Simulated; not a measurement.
# Run report: TlRh3, single-point calculation

The run: single-point calculation of TlRh3 (Pm-3n, 8 atoms in the cell). Method and program: DFT PBE, scalar-relativistic, plane waves, PAW, no spin polarisation.

The structure was made by swapping elements on the sites of another compound; it need not be a known phase. It belongs to a series of runs on one base structure; here: A15 type (Pm-3n, No. 223). Figures and captions count atoms from 1; the log counts them from 0 in places.

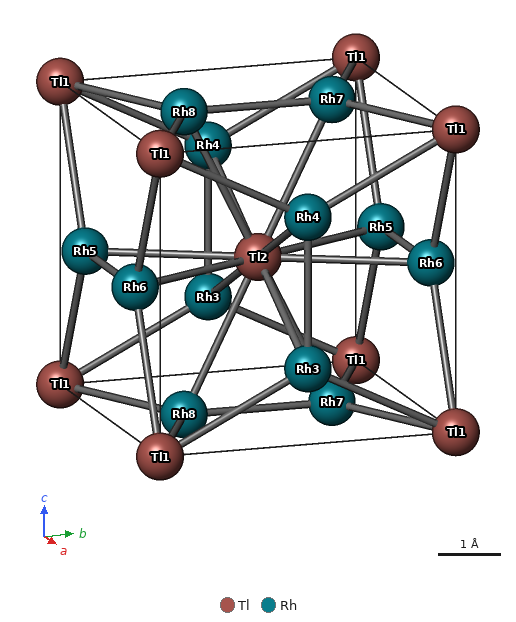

Fig. 1: The input geometry (ball-and-stick view of the cell of the calculation, seen slightly off an axis; atoms are numbered from 1 in the order of the input).

The input:
```yaml
crystal:
  lattice:
    - [5.0868189349, 0.0, 0.0]
    - [0.0, 5.0868189349, 0.0]
    - [0.0, 0.0, 5.0868189349]
  atoms:
    - { symbol: Tl, position: [0.0, 0.0, 0.0] }
    - { symbol: Tl, position: [0.5, 0.5, 0.5] }
    - { symbol: Rh, position: [0.0, 0.5, 0.25] }
    - { symbol: Rh, position: [0.0, 0.5, 0.75] }
    - { symbol: Rh, position: [0.25, 0.0, 0.5] }
    - { symbol: Rh, position: [0.75, 0.0, 0.5] }
    - { symbol: Rh, position: [0.5, 0.75, 0.0] }
    - { symbol: Rh, position: [0.5, 0.25, 0.0] }
basis:
  ecutwfc: 420
kpoints:
  mp_grid: { grid: [4, 4, 4] }
hamiltonian:
  xc: pbe
scf:
  occupations: { method: gaussian, width: 0.1 }
  lower_state_search: "off"
output:
  forces: true
  stress: true
  eigenvalues: true
```

Run on 1 thread of Intel Xeon (Granite Rapids), 192 GiB of memory available, shared host.

Command:
```bash
dft run input.yaml --threads 1 --pin off --max-ram 2560MiB --backend cpu --events-out ev --progress --plain --runs-dir out
```

What the program printed:
```
Engine: dft, x86_64-unknown-linux-gnu
Pseudopotentials: kind: paw
Pseudopotential: Tl, paw, valence charge 13, recommended cutoff 420 eV (normal), Tl.paw
Pseudopotential: Rh, paw, valence charge 17, recommended cutoff 420 eV (normal), Rh.paw
Functional definition: PBE
  parameter kappa = 0.804
  parameter beta = 0.06672455060314922
  exchange = pbe_x(kappa = kappa, mu = beta*pi^2/3)
  correlation = pbe_c(beta = beta)
Crystal: 8 atoms, lattice volume = 131.625 Å³
Basis set: ecut = 420 eV, 2553 PW (Γ), exchange–correlation on 72×72×72 points (8 copies of the dense FFT grid, shifted against one another)
Bands: 77, of which v1, the nominal top of the filled ones, is band 64 counted from 1 (63 counted from 0)
Symmetry: 48 space group operations
Space group: Pm-3n (ITA 223), of the structure as read, at distance tolerance 5.1e-5 Å
k-points: 10 of 64
Non-local potential: Tl, projectors of the file, l = 0: 2, l = 1: 2, l = 2: 2, l = 3: 1
Non-local potential: Rh, projectors of the file, l = 0: 3, l = 1: 2, l = 2: 2, l = 3: 1
PAW form: soft (Blöchl's): semilocal exchange-correlation on the pseudo side does not see the compensation charge
PAW one-centre angular grid: Tl, 590 points (default); XC on 64 Gauss nodes
PAW one-centre angular grid: Rh, 590 points (default); XC on 64 Gauss nodes
Initial density: superposition of atomic densities (neutral atoms: chi_scale 0, normalization atom), corrected by the library's trained network
Initial wavefunctions: pseudopotential atomic-orbital guess
Functional: x = pbe(κ = 0.804, μ = 0.2195149727645171), c = pbe(β = 0.06672455060314922)
SCF iter   1: F=—  HF=-61302.208259 eV  |F-HF|=—  |Δ(HF+E_count)|=         —  Δρ=1.25e-2  dr2=3.59e-2  ethr=1.77e-3  ⟨swp⟩=5.5  Hψ=2575  notcnv=0  defer=11
preconditioner: auto → Kerker (q_TF=auto, 2.716 Å⁻¹)  [metal: Δε(μ)=0.020 eV  Ē_g=8.454 eV  σ=0.100 eV  W_gap=0.11  n_scr=32 (ndim 8)  ℏωp=28.9 eV  f_vac=0.000  D(μ)=25.17/eV (n_scr^D=460)]
SCF iter   2: F=—  HF=-61302.211765 eV  |F-HF|=—  |Δ(HF+E_count)|=   3.51e-3  Δρ=5.79e-3  dr2=7.92e-3  ethr=2.81e-5  ⟨swp⟩=2.0  Hψ=1037  notcnv=0  defer=11
SCF iter   3: F=—  HF=-61302.211242 eV  |F-HF|=—  |Δ(HF+E_count)|=   5.23e-4  Δρ=4.45e-4  dr2=2.26e-4  ethr=6.19e-6  ⟨swp⟩=1.0  Hψ=726  notcnv=0  defer=11
SCF iter   4: F=—  HF=-61302.211247 eV  |F-HF|=—  |Δ(HF+E_count)|=   4.84e-6  Δρ=1.83e-4  dr2=3.70e-5  ethr=1.76e-7  ⟨swp⟩=2.2  Hψ=1052  notcnv=0  defer=11
SCF iter   5: F=—  HF=-61302.211373 eV  |F-HF|=—  |Δ(HF+E_count)|=   1.26e-4  Δρ=5.29e-5  dr2=2.19e-6  ethr=2.89e-8  ⟨swp⟩=2.2  Hψ=974  notcnv=0  defer=11
SCF iter   6: F=—  HF=-61302.211372 eV  |F-HF|=—  |Δ(HF+E_count)|=   3.94e-7  Δρ=1.01e-5  dr2=1.32e-7  ethr=1.71e-9  ⟨swp⟩=2.1  Hψ=934  notcnv=0  defer=11
SCF iter   7: F=-61302.211372 eV  HF=-61302.211372 eV  |F-HF|=1.12e-9  |Δ(HF+E_count)|=   2.21e-8  Δρ=3.03e-6  dr2=3.57e-9  ethr=7.81e-11  ⟨swp⟩=9.2  Hψ=2711  notcnv=0
SCF 1 converged in 7 iterations: F = -61302.211372 eV  dr2 = 3.57e-9
  greatest PAW one-centre occupation: 1.000 electrons in one spin orbital (limit 2), on the Rh atom at site 7 (counted from 0), in its partial waves of l = 0
SCF converged after 7 iterations
Free energy (F): -61302.211372 eV
Harris-Foulkes:  -61302.211372 eV  (|F-HF|=1.12e-9)
Internal energy: -61302.084920 eV  (E = F + TS)
E sigma→0 (E₀):  -61302.148146 eV
Entropy (-TS):   -0.126453 eV (-15.807 meV/atom)
Fermi energy:    18.337483 eV
--- Per-component energies (eV) ---
  E_band       = -627.056813
  E_kinetic    = 4125.293864
  E_local      = -12108.601532  (includes V_loc(G=0)·N_el)
  E_nonlocal   = 2780.439861
  E_hartree    = 4363.852516
  E_xc         = -1785.930147
  E_vxc        = -1947.645292  (∫ρ·V_xc dr)
  E_paw        = -41870.658195  (= ΣΔE_a)
  E_vpaw       = -2204.255839  (= ΣTr[D̂ρ^β])
  E_aug_tail   = 0.005525  (compensation charges beyond the density's cutoff)
  E_ewald      = -16806.486811
  E_smearing   = -0.126453  (= −TS)
  E_closure    = -0.000000  (closes the sum)
  Σ components = -61302.211372   (vs F -61302.211372, Δ=0.00e0)
--- Forces (eV/Å), atoms counted from 1 ---
  atom   1  Tl     0.00000000     0.00000000     0.00000000
  atom   2  Tl     0.00000000    -0.00000000    -0.00000000
  atom   3  Rh     0.00000000     0.00000000     0.00000000
  atom   4  Rh    -0.00000000     0.00000000     0.00000000
  atom   5  Rh    -0.00000000     0.00000000     0.00000000
  atom   6  Rh     0.00000000    -0.00000000     0.00000000
  atom   7  Rh    -0.00000000     0.00000000     0.00000000
  atom   8  Rh     0.00000000     0.00000000     0.00000000
  max |Σ_I F_I| component: 3.15e-18 eV/Å
--- Stress (GPa, compression-positive) ---
        0.588565       0.000000       0.000000
        0.000000       0.588565       0.000000
        0.000000       0.000000       0.588565
  P = ⅓ Tr σ = 0.5886 GPa (5.886 kbar)
--- Band table (eV; the first three rows and the last of 10) ---
  k-point 0: bands = ["-59.7070", "-59.6917", "-59.6917", "-59.6204", "-59.6204", "-59.6204", "-28.0822", "-28.0822", "-28.0401", "-27.5969", "-27.5969", "-27.5969", "-27.4943", "-27.4943", "-27.4943", "-27.4876", "-27.4876", "-27.4876", "-27.4578", "-27.4578", "-27.4578", "-27.3980", "-27.3980", "-27.3980", "6.8291", "6.8291", "6.9121", "6.9121", "6.9225", "6.9225", "6.9225", "7.0473", "7.0473", "7.0473", "8.9489", "11.0294", "13.9884", "13.9884", "13.9884", "14.0299", "14.0299", "14.1188", "14.5063", "14.5063", "14.5063", "15.2935", "15.7630", "15.7630", "15.7630", "16.2043", "16.2043", "16.2043", "16.2620", "16.2620", "17.4356", "17.4356", "17.4356", "18.0907", "18.0907", "18.3821", "18.3821", "18.3821", "18.4087", "18.4087", "18.4087", "20.0523", "20.3856", "20.3856", "20.3856", "20.6920", "20.6920", "21.8140", "24.6305", "24.6305", "24.6305", "26.1177", "26.1177"]
  k-point 1: bands = ["-59.7030", "-59.6933", "-59.6831", "-59.6315", "-59.6204", "-59.6204", "-28.0789", "-28.0629", "-27.9692", "-27.5938", "-27.5938", "-27.5812", "-27.5143", "-27.5065", "-27.5065", "-27.4936", "-27.4833", "-27.4733", "-27.4733", "-27.4625", "-27.4625", "-27.4622", "-27.3983", "-27.3983", "6.8294", "6.8560", "6.8932", "6.9123", "6.9177", "6.9177", "6.9377", "7.0163", "7.0163", "7.0257", "9.3238", "10.8520", "13.6703", "13.8163", "14.1551", "14.1551", "14.4825", "14.6072", "14.6310", "14.6310", "14.6912", "14.9895", "15.4744", "15.5095", "15.5095", "16.1497", "16.3366", "16.3654", "16.4485", "16.4485", "17.3957", "17.4677", "17.4677", "17.8354", "17.8929", "18.3171", "18.3171", "18.3978", "18.3978", "18.4805", "18.5124", "18.5542", "20.0775", "20.1336", "20.2180", "20.2180", "22.0140", "22.9780", "23.5336", "23.5336", "24.5120", "24.7604", "27.1410"]
  k-point 2: bands = ["-59.6975", "-59.6975", "-59.6580", "-59.6580", "-59.6204", "-59.6204", "-28.0702", "-28.0702", "-27.7389", "-27.7389", "-27.5909", "-27.5909", "-27.5441", "-27.5441", "-27.5101", "-27.5101", "-27.4738", "-27.4738", "-27.4727", "-27.4727", "-27.4610", "-27.4610", "-27.3987", "-27.3987", "6.8511", "6.8511", "6.8979", "6.8979", "6.9080", "6.9080", "6.9785", "6.9785", "6.9911", "6.9911", "10.2055", "10.2055", "13.3853", "13.3853", "14.4251", "14.4251", "14.5355", "14.5355", "14.5501", "14.5501", "15.8463", "15.8463", "15.8748", "15.8748", "15.8801", "15.8801", "16.0352", "16.0352", "16.0463", "16.0463", "17.0721", "17.0721", "17.5058", "17.5058", "17.7025", "17.7025", "18.2231", "18.2231", "18.6069", "18.6069", "18.9219", "18.9219", "19.6655", "19.6655", "19.7551", "19.7551", "22.7482", "22.7482", "22.8508", "22.8508", "25.6815", "25.6815", "27.6670"]
  k-point 9: bands = ["-59.6587", "-59.6587", "-59.6587", "-59.6587", "-59.6587", "-59.6587", "-27.7428", "-27.7428", "-27.7428", "-27.7428", "-27.7428", "-27.7428", "-27.5708", "-27.5708", "-27.5045", "-27.5045", "-27.5045", "-27.5045", "-27.5045", "-27.5045", "-27.4800", "-27.4800", "-27.4800", "-27.4800", "6.8891", "6.8891", "6.8891", "6.8891", "6.9010", "6.9010", "6.9010", "6.9010", "6.9010", "6.9010", "11.0329", "11.0329", "14.6060", "14.6060", "14.6060", "14.6060", "14.6060", "14.6060", "15.4597", "15.4597", "15.4597", "15.4597", "15.4597", "15.4597", "16.2151", "16.2151", "16.2151", "16.2151", "16.2151", "16.2151", "16.5646", "16.5646", "16.5646", "16.5646", "17.6353", "17.6353", "17.6353", "17.6353", "17.6353", "17.6353", "18.7247", "18.7247", "18.8090", "18.8090", "18.8090", "18.8090", "18.8090", "18.8090", "27.0954", "27.0954", "29.2848", "29.2848", "29.2848"]
```

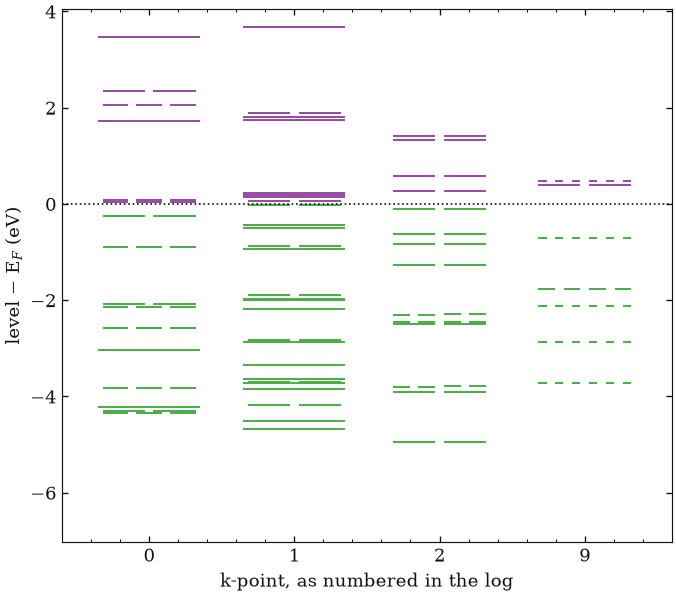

Fig. 2: Kohn–Sham levels near the Fermi level (dotted) at the few k-points that the log prints; levels within 0.02 eV of each other stand side by side. The system is metallic on the full mesh.

Summary:

- outcome: converged
- space group (tolerance 0.01 Å): Pm-3n (223)
- electrons treated: 128
- free energy: −61302.2114 eV
- Fermi energy: 18.337 eV
- gap on the k-point mesh: none (metallic)
- pressure: 0.59 GPa
- largest force (length of the vector): under 0.001 eV/Å
- wall time: 2.7 s
- peak memory: 0.44 GiB

Remarks:

Spin–orbit coupling is left out, which matters for Tl.
